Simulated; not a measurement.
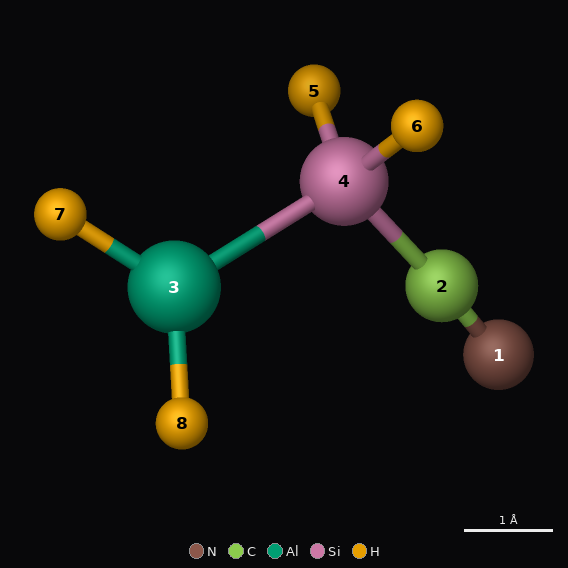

Atoms carry their numbers in the input. Computed geometry: PBE0-D4/def2-TZVP optimisation. No frequency run is at hand to confirm it as a minimum.

List the bonds and their lengths.

```tsv
bond	length (Å)
N1–C2	1.153
C2–Si4	1.852
Al3–Si4	2.468
Al3–H7	1.585
Al3–H8	1.581
Si4–H5	1.486
Si4–H6	1.488
```

Cost: the PBE0-D4/def2-TZVP run behind this (8 atoms in its input) took 19 s on 2 threads of Arm Neoverse V1. The host was shared with other jobs. The program was a development build.
